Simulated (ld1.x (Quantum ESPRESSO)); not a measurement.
# In: generating and testing a PAW potential

Do these settings give a usable potential? It is generated, then checked for transferability, scattering, ghosts and hardness.

The numbers are computed with ld1.x (Quantum ESPRESSO) 7.5 (PBE, scalar-relativistic, spin-unpolarised reference atom).

### 1 The design

The settings as typed:

```json
{
 "element": "indium (In, Z = 49)",
 "type": "PAW",
 "frozen core": "[Ar] 3d10",
 "valence charge": "21",
 "reference configuration": "4s2 4p6 4d10 5s2 5p0 (charge +1)",
 "partial waves": "4s (bound): rcut 1.55, rcutus 1.70 bohr; 5s (bound): rcut 1.55, rcutus 1.70 bohr; 4p (bound): rcut 1.20, rcutus 1.70 bohr; 5p (bound, empty): rcut 1.20, rcutus 1.70 bohr; 4d (bound): rcut 1.50, rcutus 1.80 bohr; 4d channel at -1.25 Ry: rcut 1.50, rcutus 1.80 bohr",
 "local potential": "all-electron potential smoothed inside 1.40 bohr (lloc = -1)",
 "core correction": "Bessel-smoothed model core, default radius (core density twice the valence density)",
 "augmentation charge": "PSQ, inside the norm-conserving radii"
}
```

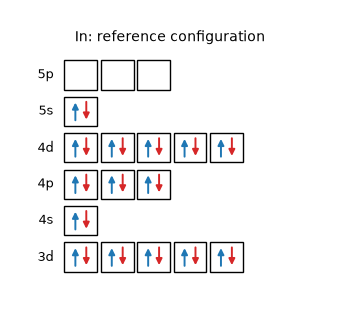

The outer shells as boxes. The arrows follow Hund's rule for the drawing; the calculation itself is spin-unpolarised.

The nodes and maxima of the atom's own shells, from an earlier all-electron run, set the scale for the radii.

All-electron outer shells of the reference configuration (PBE, scalar-relativistic, ld1.x):

| shell | level (eV) | outermost node (bohr) | outermost maximum (bohr) |
| --- | --- | --- | --- |
| 3p | -656.60 | 0.14 | 0.31 |
| 3d | -440.17 | – | 0.26 |
| 4s | -127.12 | 0.41 | 0.77 |
| 4p | -85.60 | 0.42 | 0.82 |
| 4d | -26.07 | 0.40 | 0.94 |
| 5s | -14.92 | 1.02 | 2.11 |
| 5p | -8.43 | 1.14 | 2.64 |

### 2 Generating the potential

Input file In.in:

```
 &input
   title='In', zed=49., rel=1, dft='PBE', iswitch=3,
   config='[Kr] 4d10 5s2 5p0',
   nld=3, rlderiv=1.95, eminld=-11.0, emaxld=5.0, deld=0.04
 /
 &inputp
   pseudotype=3, lpaw=.true., tm=.true., lloc=-1, rcloc=1.40,
   nlcc=.true., new_core_ps=.true.,
   which_augfun='PSQ', rmatch_augfun_nc=.true.,
   file_pseudopw='In.UPF', file_wfcaegen='ae.wfc', file_wfcncgen='nc.wfc', file_beta='beta', file_chi='chi', file_wfcusgen='us.wfc'
 /
6
4S  1  0   2.00   0.00  1.55  1.70  0.0
5S  2  0   2.00   0.00  1.55  1.70  0.0
4P  2  1   6.00   0.00  1.20  1.70  0.0
5P  3  1   0.00   0.00  1.20  1.70  0.0
4D  3  2  10.00   0.00  1.50  1.80  0.0
4D  3  2   0.00  -1.25  1.50  1.80  0.0
 &test
   configts(1)='4s2 4p6 4d10 5s2 5p0'
 /
```

On the command line:

```
$ ld1.x < In.in > In.out
```

Output in In.out (without the banner and most projector matrices):

```text
     Program LD1 v.7.5
     --------------------------- All-electron run ----------------------------

     In
     scalar relativistic calculation

     atomic number is 49.00
     dft =PBE   lsd =0 sic =0 latt =0  beta=0.20 tr2=1.0E-14
     Exchange-correlation= PBE
                           (   1   4   3   4   0   0   0)
     mesh =1241 r(mesh) = 100.30140 a.u. xmin = -7.00 dx = 0.01250
     1 Ry =  13.60569312 eV, c = 137.03599908

     n l     nl                  e(Ry)          e(Ha)          e(eV)
     1 0     1S 1( 2.00)     -2040.4618     -1020.2309    -27761.8971
     2 0     2S 1( 2.00)      -305.9826      -152.9913     -4163.1056
     2 1     2P 1( 6.00)      -274.6867      -137.3433     -3737.3027
     3 0     3S 1( 2.00)       -58.5072       -29.2536      -796.0309
     3 1     3P 1( 6.00)       -48.2591       -24.1295      -656.5983
     4 0     4S 1( 2.00)        -9.3434        -4.6717      -127.1231
     4 1     4P 1( 6.00)        -6.2914        -3.1457       -85.5983
     3 2     3D 1(10.00)       -32.3522       -16.1761      -440.1735
     4 2     4D 1(10.00)        -1.9163        -0.9582       -26.0728
     5 0     5S 1( 2.00)        -1.0969        -0.5485       -14.9247
     5 1     5P 1( 0.00)        -0.6197        -0.3098        -8.4313

     final scf error:  8.9E-15 reached in  26 iterations

     Etot =  -11762.883901 Ry,   -5881.441951 Ha, -160042.188604 eV

     Ekin =   12260.741997 Ry,    6130.370998 Ha,  166815.893070 eV
     Encl =  -28416.073861 Ry,  -14208.036930 Ha, -386620.380710 eV
     Eh   =    4711.107852 Ry,    2355.553926 Ha,   64097.887702 eV
     Exc  =    -318.659889 Ry,    -159.329945 Ha,   -4335.588665 eV

     normalization and overlap integrals

     s(1S/1S) =  1.000000  <r> =   0.0297  <r2> =    0.0012  r(max) =   0.0192
     s(2S/2S) =  1.000000  <r> =   0.1285  <r2> =    0.0195  r(max) =   0.1090
     s(2P/2P) =  1.000000  <r> =   0.1122  <r2> =    0.0154  r(max) =   0.0870
     s(3S/3S) =  1.000000  <r> =   0.3486  <r2> =    0.1390  r(max) =   0.3153
     s(3P/3P) =  1.000000  <r> =   0.3471  <r2> =    0.1399  r(max) =   0.3075
     s(4S/4S) =  1.000000  <r> =   0.8481  <r2> =    0.8144  r(max) =   0.7658
     s(4P/4P) =  1.000000  <r> =   0.9219  <r2> =    0.9726  r(max) =   0.8152
     s(3D/3D) =  1.000000  <r> =   0.3243  <r2> =    0.1250  r(max) =   0.2581
     s(4D/4D) =  1.000000  <r> =   1.1783  <r2> =    1.6645  r(max) =   0.9354
     s(5S/5S) =  1.000000  <r> =   2.4822  <r2> =    7.0059  r(max) =   2.1079
     s(5P/5P) =  1.000000  <r> =   3.1915  <r2> =   11.6886  r(max) =   2.6397

     ------------------------ End of All-electron run ------------------------

     --------------------- Generating PAW atomic setup --------------------

      Generating local potential from pseudized AE potential:
      Matching radius rcloc =   1.4000

      Local pseudo, rcloc= 1.395 Estimated cut-off energy=    12.68 Ry

      Computing core charge for nlcc:

       r > 0.55 : true rho core
      Core charge pseudized with two Bessel functions
      Integrated core pseudo-charge :  18.01
      Wfc-us  4S rcutus= 1.704  Estimated cut-off energy=    20.06 Ry
      Wfc-us  5S rcutus= 1.704  Estimated cut-off energy=    40.95 Ry
      Wfc-us  4P rcutus= 1.704  Estimated cut-off energy=    30.26 Ry
      Wfc-us  5P rcutus= 1.704  Estimated cut-off energy=    56.79 Ry
      Wfc-us  4D rcutus= 1.792  Estimated cut-off energy=    37.10 Ry
      Wfc-us  4D rcutus= 1.792  Estimated cut-off energy=    46.14 Ry

     Required augmentation: PSQ   radius:    1.800000

     Q pseudized with Bessel functions
     Expected ecutrho=     227.7396 due to l1=  1   l2=  2

     Estimated PAW energy = -657.791264 Ryd

     The PAW screened D coefficients
     1.85290     7.73199     0.00000     0.00000     0.00000     0.00000
     7.73199     7.00588     0.00000     0.00000     0.00000     0.00000
     0.00000     0.00000    -2.73860     1.92502     0.00000     0.00000
     0.00000     0.00000     1.92502     1.13304     0.00000     0.00000
     0.00000     0.00000     0.00000     0.00000    -1.41131    -0.73580
     0.00000     0.00000     0.00000     0.00000    -0.73580    -0.38664

     The PAW descreened D coefficients (US)
    -0.32783    -1.30228     0.00000     0.00000     0.00000     0.00000
    -1.30228    -2.03271     0.00000     0.00000     0.00000     0.00000
     0.00000     0.00000     3.03806    -1.03246     0.00000     0.00000
     0.00000     0.00000    -1.03246     8.47818     0.00000     0.00000
     0.00000     0.00000     0.00000     0.00000     4.22232     2.67068
     0.00000     0.00000     0.00000     0.00000     2.67068     1.63662

     ------------------- End of pseudopotential generation -------------------

     [... the all-electron block is printed once more ...]


     Computing logarithmic derivative in   1.94342
     Computing logarithmic derivative in   1.94342
     Computing the partial wave expansion
     R is outside the sphere for l=    0 j= 0.00
     R is outside the sphere for l=    0 j= 0.00
     R is outside the sphere for l=    1 j= 0.00
     R is outside the sphere for l=    1 j= 0.00
     R is outside the sphere for l=    2 j= 0.00
     R is outside the sphere for l=    2 j= 0.00

     ---------------------- Testing the pseudopotential ----------------------

     In
     scalar relativistic calculation

     atomic number is 49.00   valence charge is 21.00
     dft = SLA  PW   PBX  PBC   lsd =0 sic =0 latt =0  beta=0.20 tr2=1.0E-14
     mesh =1241 r(mesh) = 100.30140 xmin = -7.00 dx = 0.01250

     n l     nl             e AE (Ry)        e PS (Ry)    De AE-PS (Ry)
     1 0     4S   1( 2.00)       -9.34337       -9.34328       -0.00009
     2 1     4P   1( 6.00)       -6.29136       -6.29128       -0.00008
     3 2     4D   1(10.00)       -1.91631       -1.91625       -0.00006
     2 0     5S   1( 2.00)       -1.09694       -1.09693       -0.00001
     3 1     5P   1( 0.00)       -0.61969       -0.61968       -0.00001

     eps = 8.1E-15  iter =  7

     Etot =  -11762.883901 Ry,   -5881.441951 Ha, -160042.188604 eV
     Etotps =  -657.791270 Ry,    -328.895635 Ha,   -8949.706156 eV

     Ekin =     499.645648 Ry,     249.822824 Ha,    6798.025353 eV
     Encl =   -1151.914621 Ry,    -575.957311 Ha,  -15672.596838 eV
     Ehrt =     313.137877 Ry,     156.568938 Ha,    4260.457854 eV
     Ecxc =    -318.660173 Ry,    -159.330087 Ha,   -4335.592525 eV
     (Ecc =     -93.943945 Ry,     -46.971972 Ha,   -1278.172481 eV)

     ---------------------- End of pseudopotential test ----------------------
```

Run time: 1.8 s. Hardware: 1 thread of Neoverse-V1, shared host. This counts the later configuration tests of the new file too.

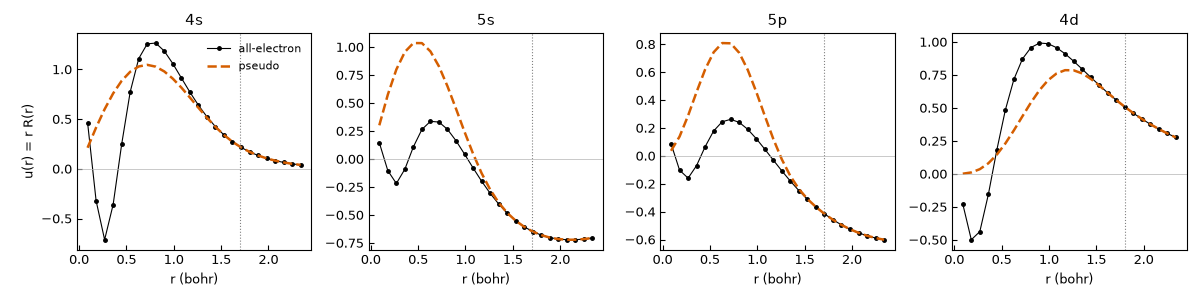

All-electron and pseudo partial waves (4s, 5s, 5p, 4d), with the matching radii dotted. The curves join 26 sampled radii, too few to resolve the innermost nodes.

### 3 Configuration tests

Input file In.test.in:

```
 &input
   title='In', zed=49., rel=1, dft='PBE', iswitch=2,
   config='[Kr] 4d10 5s2 5p0'
 /
 &test
   file_pseudo='In.UPF', nconf=8,
   configts(1)='4s2 4p6 4d10 5s2 5p0',
   configts(2)='4s2 4p6 4d10 5s2 5p1',
   configts(3)='4s2 4p6 4d10 5s1 5p0',
   configts(4)='4s2 4p6 4d10 5s0 5p0',
   configts(5)='4s2 4p6 4d10 5s1 5p1',
   configts(6)='4s2 4p6 4d9 5s2 5p1',
   configts(7)='4s2 4p6 4d10 5s1 5p2',
   configts(8)='4s2 4p6 4d10 5s2 5p0.5'
 /
```

On the command line:

```
$ ld1.x < In.test.in > In.test.out
```

In.test.out, the pseudopotential blocks:

```text
     ---------------------- Testing the pseudopotential ----------------------

     In
     scalar relativistic calculation

     atomic number is 49.00   valence charge is 21.00
     dft =SLA  PW   PBX  PBC   lsd =0 sic =0 latt =0  beta=0.20 tr2=1.0E-14
     mesh =1241 r(mesh) = 100.30140 xmin = -7.00 dx = 0.01250

     n l     nl             e AE (Ry)        e PS (Ry)    De AE-PS (Ry)
     1 0     4S   1( 2.00)       -9.34337       -9.34328       -0.00009
     2 1     4P   1( 6.00)       -6.29136       -6.29128       -0.00008
     3 2     4D   1(10.00)       -1.91631       -1.91625       -0.00006
     2 0     5S   1( 2.00)       -1.09694       -1.09693       -0.00001
     3 1     5P   1( 0.00)       -0.61969       -0.61968       -0.00001

     eps = 8.1E-15  iter =  7

     Etot =  -11762.883901 Ry,   -5881.441951 Ha, -160042.188603 eV
     Etotps =  -657.791270 Ry,    -328.895635 Ha,   -8949.706156 eV

     Ekin =     499.645648 Ry,     249.822824 Ha,    6798.025353 eV
     Encl =   -1151.914621 Ry,    -575.957311 Ha,  -15672.596838 eV
     Ehrt =     313.137877 Ry,     156.568938 Ha,    4260.457854 eV
     Ecxc =    -318.660173 Ry,    -159.330087 Ha,   -4335.592525 eV
     (Ecc =     -93.943945 Ry,     -46.971972 Ha,   -1278.172481 eV)

     ---------------------- End of pseudopotential test ----------------------
```

7 tests gave no usable energy difference (4s2 4p6 4d10 5s2 5p1; 4s2 4p6 4d10 5s1 5p0; 4s2 4p6 4d10 5s0 5p0; 4s2 4p6 4d10 5s1 5p1; others); the test run stopped with "negative rho".

### 4 Scattering by logarithmic derivatives

Taken from the files of the generation run. The phase is arctan(r·u′/u) with u = r·R, unwrapped, with energies in Ry. A pole is an energy at which the radial function vanishes at the test radius. The pseudo phase is shifted by a multiple of π to meet the all-electron one at the reference energy. Levels narrower than the energy grid can be missing from the poles. Left out: p, where the overlap operator is not positive , so their phases aren't trusted. The last column is the largest difference on the grid between −1 and +1 Ry.

| channel | radius (bohr) | reference (Ry) | poles AE | poles PS | window around the reference with phases within 0.05 rad (Ry) | largest difference near zero (rad) |
| --- | --- | --- | --- | --- | --- | --- |
| s | 1.94 | -1.10 | -9.26, 4.55 | -9.26, 4.70 | the whole range | 0.003 |
| d | 1.94 | -1.92 | -1.30 | -1.30 | the whole range | 0.000 |

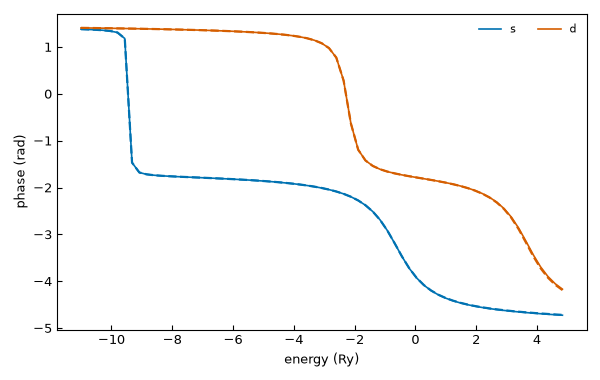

All-electron (solid) and pseudo (dashed) phases against energy.

### 5 Cutoff and ghost test in a Bessel basis

A separate test, outside the generator: the pseudo-atom's Hamiltonian at the reference potential is diagonalised in spherical Bessel functions j_l(qr) that vanish at 20 bohr, with q² up to the cutoff.

No cutoffs are read. The overlap operator is not positive in p (lowest eigenvalue -0.675), so the test is not defined there. The ghost test is not conclusive.

### 6 Summary of results

```
                                                quantity                        value
                                                 cutoffs               not determined
                                            bound ghosts               not determined
                                     configuration tests  no usable energy difference
largest phase difference near zero energy, channels read                    0.003 rad
         lowest eigenvalue of the overlap (Bessel basis)                   -0.675 (p)
               density cutoff estimated by the generator                       228 Ry
```

The overlap operator is not positive definite in p, so a plane-wave run would break down once the basis is large enough. The test run broke off, so later configurations gave nothing; no test gave an energy difference. No cutoffs are read. Ghosts could not be judged. Near zero energy the phases of the channels with partial waves that could be evaluated agree within 0.003 rad.
